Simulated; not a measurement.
**Molecular dynamics, with input and output: Ti (part 1 of 2)**

System: Ti (slab, 12 atoms in the cell).
Method: DFT PBEsol, scalar-relativistic, plane waves, PAW, PAW set soft_1, no spin polarisation.

The input holds or restrains some coordinates. It belongs to a series of runs on one base structure; here: dynamics from the start.

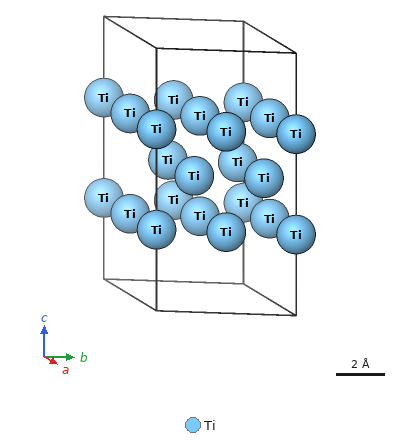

The starting structure (spheres-only view of the cell of the calculation, with the vacuum cut short, seen slightly off an axis). An atom can appear more than once, as a periodic image.

Input file:
```yaml
crystal:
  lattice:
    - [5.9, 0.0, 0.0]
    - [2.95, 5.10955, 0.0]
    - [0.0, 0.0, 15.6846]
  atoms:
    - { symbol: Ti, position: [0.0, 0.0, 0.06375682] }
    - { symbol: Ti, position: [0.50000001, 0.0, 0.06375682] }
    - { symbol: Ti, position: [1.0e-08, 0.49999999, 0.06375682] }
    - { symbol: Ti, position: [0.50000001, 0.49999999, 0.06375682] }
    - { symbol: Ti, position: [-0.16666666, 0.33333333, 0.20183181] }
    - { symbol: Ti, position: [0.33333334, 0.33333333, 0.20183181] }
    - { symbol: Ti, position: [-0.16666666, 0.83333332, 0.20183181] }
    - { symbol: Ti, position: [0.33333335, 0.83333332, 0.20183181] }
    - { symbol: Ti, position: [0.0, 0.0, 0.3398968] }
    - { symbol: Ti, position: [0.50000001, 0.0, 0.3398968] }
    - { symbol: Ti, position: [1.0e-08, 0.49999999, 0.3398968] }
    - { symbol: Ti, position: [0.50000001, 0.49999999, 0.3398968] }
basis:
  ecutwfc: 420.0
kpoints:
  mp_grid: { grid: [2, 2, 1] }
hamiltonian:
  xc: pbesol
  pseudopotentials: { kind: paw, paw: { folder: soft_1 } }
scf:
  occupations: { method: fermi_dirac, width: 0.1 }
  lower_state_search: "off"
md:
  timestep: 3
  n_steps: 120
  ensemble: nvt_langevin
  temperature: 700.0
  initial_velocities: maxwell_boltzmann
  seed: 735835
  friction: 0.02
  constraints: [{ sites: [0, 1, 2, 3] }]
```

Launch command:
```bash
dft run input.yaml --threads 1 --pin off --max-ram 3072MiB --backend cpu --events-out ev --progress --plain --runs-dir out
```

The program's output:
```
Warning: md: disabling space-group detection — thermal motion breaks the input geometry's symmetry, so no spatial operation reduces the k-mesh or symmetrises the density; time reversal is kept, so that k and −k are solved as one point where they differ and the mesh holds both, and exact exchange and, on two spinor components, a DFT+U term hold to it where the run has them: on two components no moment then forms, and a state that bears one, which a typed moment (crystal.atoms[].spin; refused beside efield: under a hybrid functional) reaches, can lie lower, under hf by electronvolts; crystal.symmetry.detect: false (a key that needs symmetry detection or time reversal refuses this as the deck is read) with time_reversal: false beside it drops time reversal too
Warning: [file] the record states the generating functional pbe (its physics header spells it `PBE`), which answers neither for hamiltonian.xc's functional nor for the pbesol family's — results may be inconsistent (PPs are generated against a specific XC)
Engine: dft, aarch64-unknown-linux-gnu
Pseudopotentials: kind: paw
Pseudopotential: Ti, paw, valence charge 12, recommended cutoff 420 eV (normal), [file]
Functional definition: PBEsol
  exchange = pbesol_x
  correlation = pbesol_c
Crystal: 12 atoms, lattice volume = 472.833 Å³
Basis set: ecut = 420 eV, 9185 PW (Γ), exchange–correlation on 80×80×216 points (8 copies of the dense FFT grid, shifted against one another)
Bands: 87, of which v1, the nominal top of the filled ones, is band 72 counted from 1 (71 counted from 0)
Symmetry: 1 space group operations
k-points: 4
Non-local potential: Ti, projectors of the file, l = 0: 3, l = 1: 2, l = 2: 3, l = 3: 1
PAW form: soft (Blöchl's): semilocal exchange-correlation on the pseudo side does not see the compensation charge
PAW frozen core: Ti, regenerated for the run's functional, and the local potential with it (the file was generated under x = pbe(κ = 0.804, μ = 0.2195149727645171), c = pbe(β = 0.06672455060314922))
PAW one-centre angular grid: Ti, 590 points (default); XC on 64 Gauss nodes
Initial density: superposition of atomic densities (neutral atoms: chi_scale 0, normalization atom)
Initial wavefunctions: pseudopotential atomic-orbital guess
Functional: x = pbesol(κ = 0.804, μ = 0.12345679012345678), c = pbesol(β = 0.046)
SCF iter   1: F=—  HF=-29693.164354 eV  |F-HF|=—  |Δ(HF+E_count)|=         —  Δρ=7.38e-2  dr2=1.89e2  ethr=3.10e-3  ⟨swp⟩=9.8  Hψ=1715  notcnv=0
preconditioner: auto → LDOS  [metal: Δε(μ)=0.116 eV  Ē_g=2.812 eV  σ=0.100 eV  W_gap=0.28  n_scr=82 (ndim 8)  ℏωp=11.8 eV  f_vac=0.447  D(μ)=19.72/eV (n_scr^D=186)  β→1.0]
SCF iter   2: F=—  HF=-29687.111770 eV  |F-HF|=—  |Δ(HF+E_count)|=    6.05e0  Δρ=5.10e-2  dr2=1.12e2  ethr=3.10e-3  ⟨swp⟩=5.8  Hψ=1365  notcnv=0
SCF iter   3: F=—  HF=-29678.958229 eV  |F-HF|=—  |Δ(HF+E_count)|=    8.15e0  Δρ=9.14e-3  dr2=5.30e-1  ethr=3.10e-3  ⟨swp⟩=4.2  Hψ=898  notcnv=0
SCF iter   4: F=—  HF=-29678.969193 eV  |F-HF|=—  |Δ(HF+E_count)|=   1.10e-2  Δρ=3.60e-3  dr2=2.14e-1  ethr=3.68e-4  ⟨swp⟩=2.0  Hψ=559  notcnv=0
SCF iter   5: F=—  HF=-29678.964914 eV  |F-HF|=—  |Δ(HF+E_count)|=   4.28e-3  Δρ=2.07e-3  dr2=6.29e-2  ethr=1.48e-4  ⟨swp⟩=2.2  Hψ=483  notcnv=0
SCF iter   6: F=—  HF=-29678.964694 eV  |F-HF|=—  |Δ(HF+E_count)|=   2.20e-4  Δρ=4.32e-4  dr2=4.20e-3  ethr=4.37e-5  ⟨swp⟩=2.0  Hψ=419  notcnv=0
SCF iter   7: F=—  HF=-29678.964620 eV  |F-HF|=—  |Δ(HF+E_count)|=   7.36e-5  Δρ=2.68e-4  dr2=8.24e-4  ethr=2.92e-6  ⟨swp⟩=2.8  Hψ=471  notcnv=0
SCF iter   8: F=—  HF=-29678.964543 eV  |F-HF|=—  |Δ(HF+E_count)|=   7.74e-5  Δρ=7.71e-5  dr2=9.84e-5  ethr=5.72e-7  ⟨swp⟩=3.2  Hψ=665  notcnv=0
SCF iter   9: F=—  HF=-29678.964604 eV  |F-HF|=—  |Δ(HF+E_count)|=   6.09e-5  Δρ=3.89e-5  dr2=3.35e-5  ethr=6.83e-8  ⟨swp⟩=2.8  Hψ=596  notcnv=0
SCF iter  10: F=—  HF=-29678.964625 eV  |F-HF|=—  |Δ(HF+E_count)|=   2.13e-5  Δρ=1.02e-5  dr2=3.97e-7  ethr=2.32e-8  ⟨swp⟩=2.8  Hψ=449  notcnv=0
SCF iter  11: F=—  HF=-29678.964950 eV  |F-HF|=—  |Δ(HF+E_count)|=   3.25e-4  Δρ=4.45e-6  dr2=1.80e-7  ethr=2.76e-10  ⟨swp⟩=4.2  Hψ=907  notcnv=0
SCF iter  12: F=—  HF=-29678.964950 eV  |F-HF|=—  |Δ(HF+E_count)|=   1.62e-8  Δρ=1.54e-6  dr2=1.26e-8  ethr=1.25e-10  ⟨swp⟩=3.2  Hψ=680  notcnv=0
SCF iter  13: F=-29678.964950 eV  HF=-29678.964950 eV  |F-HF|=5.88e-9  |Δ(HF+E_count)|=   4.18e-8  Δρ=5.13e-7  dr2=1.57e-9  ethr=8.33e-12  ⟨swp⟩=5.5  Hψ=1084  notcnv=0
SCF 1 converged in 13 iterations: F = -29678.964950 eV  dr2 = 1.57e-9
  greatest PAW one-centre occupation: 0.999 electrons in one spin orbital (limit 2), on the Ti atom at site 3 (counted from 0), in its partial waves of l = 0
md step     0: t =     0.00 fs  T =   700.0 K  F+E_penalty+E_count = -29678.96494954 eV  E_kin = 0.723856 eV  (13 SCF iters)
Initial density: handed on by an earlier stage of this run
Initial wavefunctions: those handed on with the density
iter 1 solved again at ethr=4.88e-5 eV; its pass at ethr=3.10e-3 eV (dr2=7.03e-2 eV) is discarded
SCF iter   1: F=—  HF=-29678.971033 eV  |F-HF|=—  |Δ(HF+E_count)|=         —  Δρ=2.32e-3  dr2=7.34e-2  ethr=4.88e-5  ⟨swp⟩=2.8  Hψ=1661  notcnv=0
preconditioner: auto → LDOS  [metal: Δε(μ)=0.064 eV  Ē_g=2.080 eV  σ=0.100 eV  W_gap=0.16  n_scr=82 (ndim 8)  ℏωp=11.8 eV  f_vac=0.466  D(μ)=26.44/eV (n_scr^D=236)  β→1.0]
SCF iter   2: F=—  HF=-29678.966850 eV  |F-HF|=—  |Δ(HF+E_count)|=   4.18e-3  Δρ=1.79e-3  dr2=4.16e-2  ethr=4.88e-5  ⟨swp⟩=2.0  Hψ=455  notcnv=0
SCF iter   3: F=—  HF=-29678.962096 eV  |F-HF|=—  |Δ(HF+E_count)|=   4.75e-3  Δρ=3.42e-4  dr2=1.44e-3  ethr=2.89e-5  ⟨swp⟩=2.0  Hψ=450  notcnv=0
SCF iter   4: F=—  HF=-29678.961880 eV  |F-HF|=—  |Δ(HF+E_count)|=   2.16e-4  Δρ=1.11e-4  dr2=1.15e-4  ethr=1.00e-6  ⟨swp⟩=3.5  Hψ=632  notcnv=0
SCF iter   5: F=—  HF=-29678.961904 eV  |F-HF|=—  |Δ(HF+E_count)|=   2.40e-5  Δρ=3.42e-5  dr2=1.20e-5  ethr=8.00e-8  ⟨swp⟩=3.2  Hψ=479  notcnv=0
SCF iter   6: F=—  HF=-29678.962272 eV  |F-HF|=—  |Δ(HF+E_count)|=   3.67e-4  Δρ=2.05e-5  dr2=4.71e-6  ethr=8.35e-9  ⟨swp⟩=3.0  Hψ=476  notcnv=0
SCF iter   7: F=—  HF=-29678.962272 eV  |F-HF|=—  |Δ(HF+E_count)|=   5.37e-7  Δρ=6.68e-6  dr2=4.57e-7  ethr=3.27e-9  ⟨swp⟩=2.0  Hψ=427  notcnv=0
SCF iter   8: F=—  HF=-29678.962272 eV  |F-HF|=—  |Δ(HF+E_count)|=   5.39e-8  Δρ=2.76e-6  dr2=6.40e-8  ethr=3.18e-10  ⟨swp⟩=3.8  Hψ=549  notcnv=0
SCF iter   9: F=-29678.962272 eV  HF=-29678.962272 eV  |F-HF|=9.85e-9  |Δ(HF+E_count)|=   2.48e-8  Δρ=9.96e-7  dr2=9.42e-9  ethr=8.33e-12  ⟨swp⟩=5.8  Hψ=1225  notcnv=0
SCF 2 converged in 9 iterations: F = -29678.962272 eV  dr2 = 9.42e-9
  greatest PAW one-centre occupation: 0.999 electrons in one spin orbital (limit 2), on the Ti atom at site 11 (counted from 0), in its partial waves of l = 0
md step     1: t =     3.00 fs  T =   696.5 K  F+E_penalty+E_count = -29678.96227226 eV  E_kin = 0.720257 eV  (9 SCF iters)
[... from here on the SCF iterations and repeated set-up lines of each step are left out, up to the last step ...]
md step     2: t =     6.00 fs  T =   548.6 K  F+E_penalty+E_count = -29678.95532686 eV  E_kin = 0.567247 eV  (9 SCF iters)
md step     3: t =     9.00 fs  T =   567.6 K  F+E_penalty+E_count = -29678.94385337 eV  E_kin = 0.586949 eV  (9 SCF iters)
md step     4: t =    12.00 fs  T =   467.8 K  F+E_penalty+E_count = -29678.92801805 eV  E_kin = 0.483746 eV  (9 SCF iters)
md step     5: t =    15.00 fs  T =   466.2 K  F+E_penalty+E_count = -29678.90943968 eV  E_kin = 0.482100 eV  (7 SCF iters)
md step     6: t =    18.00 fs  T =   355.4 K  F+E_penalty+E_count = -29678.88710013 eV  E_kin = 0.367462 eV  (8 SCF iters)
md step     7: t =    21.00 fs  T =   420.0 K  F+E_penalty+E_count = -29678.86072177 eV  E_kin = 0.434350 eV  (8 SCF iters)
md step     8: t =    24.00 fs  T =   440.0 K  F+E_penalty+E_count = -29678.83102714 eV  E_kin = 0.454992 eV  (8 SCF iters)
md step     9: t =    27.00 fs  T =   391.7 K  F+E_penalty+E_count = -29678.79934384 eV  E_kin = 0.405085 eV  (7 SCF iters)
md step    10: t =    30.00 fs  T =   448.3 K  F+E_penalty+E_count = -29678.76336146 eV  E_kin = 0.463606 eV  (9 SCF iters)
md step    11: t =    33.00 fs  T =   509.4 K  F+E_penalty+E_count = -29678.72618608 eV  E_kin = 0.526732 eV  (8 SCF iters)
md step    12: t =    36.00 fs  T =   452.5 K  F+E_penalty+E_count = -29678.69397905 eV  E_kin = 0.467889 eV  (8 SCF iters)
md step    13: t =    39.00 fs  T =   525.3 K  F+E_penalty+E_count = -29678.66592878 eV  E_kin = 0.543226 eV  (8 SCF iters)
md step    14: t =    42.00 fs  T =   540.0 K  F+E_penalty+E_count = -29678.63783571 eV  E_kin = 0.558450 eV  (8 SCF iters)
md step    15: t =    45.00 fs  T =   535.3 K  F+E_penalty+E_count = -29678.60377526 eV  E_kin = 0.553517 eV  (8 SCF iters)
md step    16: t =    48.00 fs  T =   360.9 K  F+E_penalty+E_count = -29678.57144877 eV  E_kin = 0.373227 eV  (7 SCF iters)
md step    17: t =    51.00 fs  T =   301.8 K  F+E_penalty+E_count = -29678.54084579 eV  E_kin = 0.312056 eV  (8 SCF iters)
md step    18: t =    54.00 fs  T =   331.6 K  F+E_penalty+E_count = -29678.50316371 eV  E_kin = 0.342890 eV  (8 SCF iters)
md step    19: t =    57.00 fs  T =   418.6 K  F+E_penalty+E_count = -29678.46053904 eV  E_kin = 0.432911 eV  (8 SCF iters)
md step    20: t =    60.00 fs  T =   430.4 K  F+E_penalty+E_count = -29678.41261860 eV  E_kin = 0.445050 eV  (9 SCF iters)
md step    21: t =    63.00 fs  T =   416.2 K  F+E_penalty+E_count = -29678.36216989 eV  E_kin = 0.430406 eV  (8 SCF iters)
md step    22: t =    66.00 fs  T =   486.0 K  F+E_penalty+E_count = -29678.31804459 eV  E_kin = 0.502549 eV  (8 SCF iters)
md step    23: t =    69.00 fs  T =   575.0 K  F+E_penalty+E_count = -29678.28819143 eV  E_kin = 0.594574 eV  (8 SCF iters)
md step    24: t =    72.00 fs  T =   700.4 K  F+E_penalty+E_count = -29678.27512148 eV  E_kin = 0.724302 eV  (8 SCF iters)
md step    25: t =    75.00 fs  T =   724.1 K  F+E_penalty+E_count = -29678.27407407 eV  E_kin = 0.748767 eV  (8 SCF iters)
md step    26: t =    78.00 fs  T =   757.0 K  F+E_penalty+E_count = -29678.27217210 eV  E_kin = 0.782823 eV  (8 SCF iters)
md step    27: t =    81.00 fs  T =   594.2 K  F+E_penalty+E_count = -29678.26065046 eV  E_kin = 0.614463 eV  (8 SCF iters)
md step    28: t =    84.00 fs  T =   491.0 K  F+E_penalty+E_count = -29678.24632505 eV  E_kin = 0.507744 eV  (7 SCF iters)
md step    29: t =    87.00 fs  T =   543.4 K  F+E_penalty+E_count = -29678.23643812 eV  E_kin = 0.561895 eV  (8 SCF iters)
md step    30: t =    90.00 fs  T =   528.2 K  F+E_penalty+E_count = -29678.23751138 eV  E_kin = 0.546152 eV  (9 SCF iters)
md step    31: t =    93.00 fs  T =   628.4 K  F+E_penalty+E_count = -29678.25739777 eV  E_kin = 0.649786 eV  (8 SCF iters)
md step    32: t =    96.00 fs  T =   666.5 K  F+E_penalty+E_count = -29678.28049186 eV  E_kin = 0.689189 eV  (8 SCF iters)
md step    33: t =    99.00 fs  T =   736.0 K  F+E_penalty+E_count = -29678.29465233 eV  E_kin = 0.761073 eV  (8 SCF iters)
md step    34: t =   102.00 fs  T =   784.6 K  F+E_penalty+E_count = -29678.31215438 eV  E_kin = 0.811302 eV  (8 SCF iters)
md step    35: t =   105.00 fs  T =   938.8 K  F+E_penalty+E_count = -29678.34056375 eV  E_kin = 0.970844 eV  (8 SCF iters)
md step    36: t =   108.00 fs  T =  1100.7 K  F+E_penalty+E_count = -29678.37415322 eV  E_kin = 1.138236 eV  (8 SCF iters)
md step    37: t =   111.00 fs  T =  1146.2 K  F+E_penalty+E_count = -29678.40913592 eV  E_kin = 1.185314 eV  (8 SCF iters)
md step    38: t =   114.00 fs  T =  1119.0 K  F+E_penalty+E_count = -29678.43142279 eV  E_kin = 1.157168 eV  (8 SCF iters)
md step    39: t =   117.00 fs  T =  1328.6 K  F+E_penalty+E_count = -29678.44612225 eV  E_kin = 1.373860 eV  (8 SCF iters)
md step    40: t =   120.00 fs  T =  1448.5 K  F+E_penalty+E_count = -29678.45205050 eV  E_kin = 1.497901 eV  (10 SCF iters)
md step    41: t =   123.00 fs  T =  1352.5 K  F+E_penalty+E_count = -29678.43558812 eV  E_kin = 1.398583 eV  (8 SCF iters)
md step    42: t =   126.00 fs  T =  1262.2 K  F+E_penalty+E_count = -29678.40265624 eV  E_kin = 1.305254 eV  (8 SCF iters)
md step    43: t =   129.00 fs  T =  1248.9 K  F+E_penalty+E_count = -29678.35823515 eV  E_kin = 1.291481 eV  (8 SCF iters)
md step    44: t =   132.00 fs  T =  1170.1 K  F+E_penalty+E_count = -29678.30283081 eV  E_kin = 1.209966 eV  (8 SCF iters)
md step    45: t =   135.00 fs  T =  1223.1 K  F+E_penalty+E_count = -29678.23910798 eV  E_kin = 1.264788 eV  (7 SCF iters)
md step    46: t =   138.00 fs  T =  1113.7 K  F+E_penalty+E_count = -29678.17276429 eV  E_kin = 1.151678 eV  (8 SCF iters)
md step    47: t =   141.00 fs  T =   947.6 K  F+E_penalty+E_count = -29678.10534188 eV  E_kin = 0.979921 eV  (8 SCF iters)
md step    48: t =   144.00 fs  T =   988.1 K  F+E_penalty+E_count = -29678.03267370 eV  E_kin = 1.021789 eV  (8 SCF iters)
md step    49: t =   147.00 fs  T =   928.6 K  F+E_penalty+E_count = -29677.95405136 eV  E_kin = 0.960289 eV  (8 SCF iters)
md step    50: t =   150.00 fs  T =   915.9 K  F+E_penalty+E_count = -29677.88360810 eV  E_kin = 0.947087 eV  (10 SCF iters)
md step    51: t =   153.00 fs  T =   863.2 K  F+E_penalty+E_count = -29677.83543645 eV  E_kin = 0.892665 eV  (8 SCF iters)
md step    52: t =   156.00 fs  T =   762.5 K  F+E_penalty+E_count = -29677.80239431 eV  E_kin = 0.788506 eV  (8 SCF iters)
md step    53: t =   159.00 fs  T =   699.5 K  F+E_penalty+E_count = -29677.77441771 eV  E_kin = 0.723317 eV  (8 SCF iters)
md step    54: t =   162.00 fs  T =   775.4 K  F+E_penalty+E_count = -29677.76225266 eV  E_kin = 0.801828 eV  (8 SCF iters)
md step    55: t =   165.00 fs  T =   674.3 K  F+E_penalty+E_count = -29677.77665349 eV  E_kin = 0.697238 eV  (8 SCF iters)
md step    56: t =   168.00 fs  T =   733.2 K  F+E_penalty+E_count = -29677.81205097 eV  E_kin = 0.758141 eV  (8 SCF iters)
md step    57: t =   171.00 fs  T =   927.8 K  F+E_penalty+E_count = -29677.86437901 eV  E_kin = 0.959417 eV  (8 SCF iters)
md step    58: t =   174.00 fs  T =  1101.6 K  F+E_penalty+E_count = -29677.91535101 eV  E_kin = 1.139165 eV  (8 SCF iters)
md step    59: t =   177.00 fs  T =   947.0 K  F+E_penalty+E_count = -29677.94360931 eV  E_kin = 0.979246 eV  (8 SCF iters)
md step    60: t =   180.00 fs  T =   934.0 K  F+E_penalty+E_count = -29677.95442007 eV  E_kin = 0.965840 eV  (10 SCF iters)
md step    61: t =   183.00 fs  T =   959.5 K  F+E_penalty+E_count = -29677.96023229 eV  E_kin = 0.992236 eV  (8 SCF iters)
md step    62: t =   186.00 fs  T =   981.7 K  F+E_penalty+E_count = -29677.97726634 eV  E_kin = 1.015170 eV  (8 SCF iters)
md step    63: t =   189.00 fs  T =   899.6 K  F+E_penalty+E_count = -29678.00459442 eV  E_kin = 0.930243 eV  (8 SCF iters)
md step    64: t =   192.00 fs  T =   894.3 K  F+E_penalty+E_count = -29678.02519258 eV  E_kin = 0.924770 eV  (8 SCF iters)
md step    65: t =   195.00 fs  T =   839.6 K  F+E_penalty+E_count = -29678.03242592 eV  E_kin = 0.868189 eV  (8 SCF iters)
md step    66: t =   198.00 fs  T =   669.9 K  F+E_penalty+E_count = -29678.03387299 eV  E_kin = 0.692748 eV  (8 SCF iters)
md step    67: t =   201.00 fs  T =   711.4 K  F+E_penalty+E_count = -29678.03145480 eV  E_kin = 0.735640 eV  (8 SCF iters)
md step    68: t =   204.00 fs  T =   587.8 K  F+E_penalty+E_count = -29678.01779464 eV  E_kin = 0.607829 eV  (8 SCF iters)
md step    69: t =   207.00 fs  T =   437.5 K  F+E_penalty+E_count = -29677.98912074 eV  E_kin = 0.452409 eV  (7 SCF iters)
md step    70: t =   210.00 fs  T =   345.7 K  F+E_penalty+E_count = -29677.95576849 eV  E_kin = 0.357437 eV  (9 SCF iters)
md step    71: t =   213.00 fs  T =   345.6 K  F+E_penalty+E_count = -29677.93164328 eV  E_kin = 0.357424 eV  (7 SCF iters)
md step    72: t =   216.00 fs  T =   304.0 K  F+E_penalty+E_count = -29677.92038921 eV  E_kin = 0.314391 eV  (8 SCF iters)
md step    73: t =   219.00 fs  T =   471.4 K  F+E_penalty+E_count = -29677.91242691 eV  E_kin = 0.487496 eV  (8 SCF iters)
md step    74: t =   222.00 fs  T =   561.3 K  F+E_penalty+E_count = -29677.89878552 eV  E_kin = 0.580386 eV  (8 SCF iters)
md step    75: t =   225.00 fs  T =   557.4 K  F+E_penalty+E_count = -29677.88365360 eV  E_kin = 0.576380 eV  (8 SCF iters)
md step    76: t =   228.00 fs  T =   530.0 K  F+E_penalty+E_count = -29677.87722948 eV  E_kin = 0.548070 eV  (8 SCF iters)
md step    77: t =   231.00 fs  T =   436.4 K  F+E_penalty+E_count = -29677.88556640 eV  E_kin = 0.451312 eV  (8 SCF iters)
md step    78: t =   234.00 fs  T =   574.3 K  F+E_penalty+E_count = -29677.91327806 eV  E_kin = 0.593856 eV  (8 SCF iters)
md step    79: t =   237.00 fs  T =   715.4 K  F+E_penalty+E_count = -29677.95722233 eV  E_kin = 0.739757 eV  (8 SCF iters)
md step    80: t =   240.00 fs  T =   651.7 K  F+E_penalty+E_count = -29678.00141022 eV  E_kin = 0.673946 eV  (9 SCF iters)
md step    81: t =   243.00 fs  T =   721.8 K  F+E_penalty+E_count = -29678.04337817 eV  E_kin = 0.746383 eV  (8 SCF iters)
md step    82: t =   246.00 fs  T =   589.2 K  F+E_penalty+E_count = -29678.07448990 eV  E_kin = 0.609234 eV  (8 SCF iters)
md step    83: t =   249.00 fs  T =   732.2 K  F+E_penalty+E_count = -29678.10097032 eV  E_kin = 0.757108 eV  (8 SCF iters)
md step    84: t =   252.00 fs  T =   692.1 K  F+E_penalty+E_count = -29678.12959653 eV  E_kin = 0.715642 eV  (8 SCF iters)
md step    85: t =   255.00 fs  T =   749.5 K  F+E_penalty+E_count = -29678.15568798 eV  E_kin = 0.775024 eV  (8 SCF iters)
md step    86: t =   258.00 fs  T =   887.5 K  F+E_penalty+E_count = -29678.17831760 eV  E_kin = 0.917750 eV  (8 SCF iters)
```

The PBEsol dynamics run behind this (12 atoms in its input) took 20 min on one thread of Arm Neoverse V1, with a peak memory of 0.76 GiB. The host was shared, so the time is rough. The program was a development build.
